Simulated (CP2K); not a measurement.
# AlSiH5O2 (SMILES O[SiH2][O][AlH2]) at AM1

What is the vertical ionisation energy of AlSiH5O2 at AM1? 

The calculation is run with CP2K 2026.2.

1 further run of the same task is left out (it didn't finish).

### 1 The system as given

AlSiH5O2: 9 atoms, total charge 0, spin state singlet. SMILES: `O[SiH2][O][AlH2]`. The coordinates come from a PBE0-D4/def2-TZVP relaxation. This is one conformer, not always the lowest.

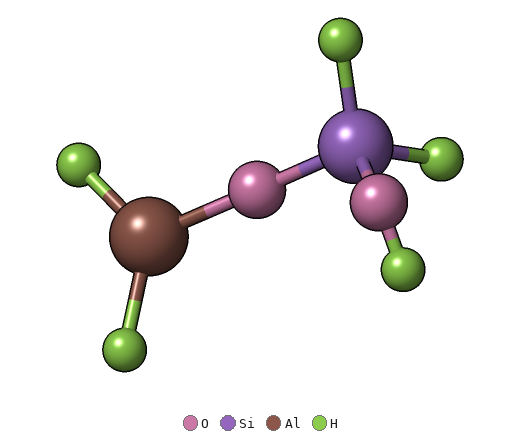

The structure, seen from a chosen angle (oxygen pink, silicon purple, aluminium brown, hydrogen green).

### 2 A single-point energy at AM1

Contents of qs.inp:

```
&GLOBAL
 PROJECT_NAME qs
 RUN_TYPE ENERGY
 PRINT_LEVEL MEDIUM
&END

&FORCE_EVAL
 METHOD QS
 &DFT
  &QS
   METHOD AM1
   EPS_DEFAULT 1.0E-10
   &SE
    &COULOMB
     CUTOFF [angstrom] 50
     RC_RANGE [angstrom] 0
    &END
    &EXCHANGE
     CUTOFF [angstrom] 50
     RC_RANGE [angstrom] 0
    &END
   &END
  &END
  &POISSON
   PERIODIC NONE
   POISSON_SOLVER ANALYTIC
  &END
  # SCF settings
  &SCF
   SCF_GUESS ATOMIC
   EPS_SCF 1.0E-07
   MAX_SCF 40
   &OT
    MINIMIZER CG
    PRECONDITIONER FULL_ALL
   &END
   &OUTER_SCF
    EPS_SCF 1.0E-07
    MAX_SCF 5
   &END
  &END
  # extra output
  &PRINT
   &MOMENTS
    PERIODIC F
    REFERENCE COM
    MAX_MOMENT 1
   &END
   &MO_CUBES
    NLUMO 3
    NHOMO -1
    WRITE_CUBE F
   &END
   &HIRSHFELD OFF
   &END
  &END
 &END
 &SUBSYS
  &CELL
   ABC 19.4 20.7 18.5
   PERIODIC NONE
  &END
  &COORD
   SCALED T
   O    0.46095361   0.61256039   0.43209730
   Si   0.51085567   0.58199517   0.49507568
   O    0.51486598   0.50394686   0.49133514
   Al   0.51872680   0.42367633   0.47737297
   H    0.41220619   0.60658937   0.43681622
   H    0.57957216   0.61030918   0.48091892
   H    0.48455155   0.59978261   0.56790270
   H    0.45247938   0.38912560   0.44622703
   H    0.58779381   0.38743961   0.49715676
  &END
 &END
&END
```

Launch:

```sh
$ OMP_NUM_THREADS=1 cp2k.psmp qs.inp > qs.out
```

The program printed:

```text
CP2K| version string:                                       CP2K version 2026.2
[...]
 GLOBAL| Method name                                                        CP2K
[...]
 GLOBAL| Run type                                                         ENERGY
[...]
                             - Atoms:                                          9
[...]
                             - Spherical basis functions:                     21
[...]
 Number of electrons:                                                         24
[...]
     1 OT CG       0.15E+00    0.0     0.32371661       -27.4257649895 -2.74E+01
[...]
    38 OT CG       0.14E+00    0.0     0.00000009       -31.0492537155 -3.06E-13
  *** SCF run converged in    38 steps ***
  Core-core repulsion energy [eV]:                           1298.01285023466744
  Core Hamiltonian energy [eV]:                             -1388.24901382678922
  Two-electron integral energy [eV]:                        -1509.31399543969997
  Electronic energy [eV]:                                   -2142.90601154663909
  Total energy [eV]:                                         -844.89316131197188
  Atomic reference energy [eV]:                               839.21320611888586
  Heat of formation [kcal/mol]:                              -130.98288879095256
[...]
 SE_DIPOLE| Moment [Debye]          0.87375580       0.57716349      -0.68495120
 SE_DIPOLE| Derivative [a.u.]       0.00000000       0.00000000       0.00000000
 *** WARNING in qs_scf_post_se.F:140 :: Printing of MO cube files not ***
 *** implemented for Semi-Empirical method.                           ***
 ENERGY| Total FORCE_EVAL ( QS ) energy [hartree]            -31.049253715496125
[...]
```

Run time: 0.64 s. Hardware: 1 thread of Arm Neoverse V1, shared host.

### 3 The doublet cation at the same level

Contents of molecule.inp:

```
&FORCE_EVAL
   METHOD Quickstep
   &DFT
      CHARGE 1
      MULTIPLICITY 2
      UNRESTRICTED_KOHN_SHAM T
      &QS
         METHOD AM1
         EPS_DEFAULT 1.0E-10
         &SE
            &COULOMB
               CUTOFF [angstrom] 50
               RC_RANGE [angstrom] 0
            &END COULOMB
            &EXCHANGE
               CUTOFF [angstrom] 50
               RC_RANGE [angstrom] 0
            &END EXCHANGE
         &END SE
      &END QS
      &POISSON
         PERIODIC NONE
         POISSON_SOLVER ANALYTIC
      &END POISSON
      &SCF
         SCF_GUESS ATOMIC
         EPS_SCF 1.0E-07
         MAX_SCF 40
         &OT
            MINIMIZER CG
            PRECONDITIONER FULL_ALL
         &END OT
         &OUTER_SCF
            EPS_SCF 1.0E-07
            MAX_SCF 5
         &END OUTER_SCF
      &END SCF
      &PRINT
         &MOMENTS
            PERIODIC F
            REFERENCE COM
            MAX_MOMENT 1
         &END MOMENTS
         &MO_CUBES
            NLUMO 3
            NHOMO -1
            WRITE_CUBE F
         &END MO_CUBES
         &HIRSHFELD OFF
         &END HIRSHFELD
      &END PRINT
   &END DFT
   &SUBSYS
      &CELL
         ABC 19.4 20.7 18.5
         PERIODIC NONE
      &END CELL
      &COORD
         SCALED T
         O    0.46095361   0.61256039   0.43209730
         Si   0.51085567   0.58199517   0.49507568
         O    0.51486598   0.50394686   0.49133514
         Al   0.51872680   0.42367633   0.47737297
         H    0.41220619   0.60658937   0.43681622
         H    0.57957216   0.61030918   0.48091892
         H    0.48455155   0.59978261   0.56790270
         H    0.45247938   0.38912560   0.44622703
         H    0.58779381   0.38743961   0.49715676
      &END COORD
   &END SUBSYS
&END FORCE_EVAL

&GLOBAL
   PROJECT_NAME molecule
   RUN_TYPE ENERGY
   PRINT_LEVEL MEDIUM
&END GLOBAL
```

Launch:

```sh
$ OMP_NUM_THREADS=1 cp2k.psmp -i molecule.inp -o molecule.out
```

The program printed:

```text
CP2K| version string:                                       CP2K version 2026.2
[...]
 GLOBAL| Method name                                                        CP2K
[...]
 GLOBAL| Run type                                                         ENERGY
[...]
                             - Atoms:                                          9
[...]
                             - Spherical basis functions:                     21
[...]
 Number of electrons:                                                         12
[...]
     1 OT CG       0.15E+00    0.0     0.16854257       -27.0964435661 -2.71E+01
[...]
     9 OT CG       0.14E+01    0.0     0.00000008       -30.6905037946 -6.25E-12
  *** SCF run converged in     9 steps ***
  Core-core repulsion energy [eV]:                           1298.01285023466744
  Core Hamiltonian energy [eV]:                             -1363.14164422184854
  Two-electron integral energy [eV]:                        -1540.00457103724216
  Electronic energy [eV]:                                   -2133.14392974046950
  Total energy [eV]:                                         -835.13107950580206
  Atomic reference energy [eV]:                               839.21320611888586
  Heat of formation [kcal/mol]:                                94.13608347527013
[...]
 SE_DIPOLE| Moment [Debye]         -0.30651633       7.60063047      -0.76503025
 SE_DIPOLE| Derivative [a.u.]       0.00000000       0.00000000       0.00000000
 *** WARNING in qs_scf_post_se.F:140 :: Printing of MO cube files not ***
 *** implemented for Semi-Empirical method.                           ***
 ENERGY| Total FORCE_EVAL ( QS ) energy [hartree]            -30.690503794594264
[...]
```

Run time: 1.2 s. Hardware: 1 thread of Arm Neoverse V1, shared host.

### 4 Summary of results

At AM1:

```
                                          quantity            value
                    singlet AlSiH5O2: total energy     -31.04925 Eh
                   singlet AlSiH5O2: dipole moment           1.25 D
               singlet AlSiH5O2: heat of formation  -131.0 kcal/mol
                      doublet cation: total energy     -30.69050 Eh
                 doublet cation: heat of formation    94.1 kcal/mol
vertical ionisation energy (to the doublet cation)         9.762 eV
```

**Reading.** Removing an electron at fixed nuclei costs 9.76 eV (942 kJ/mol).
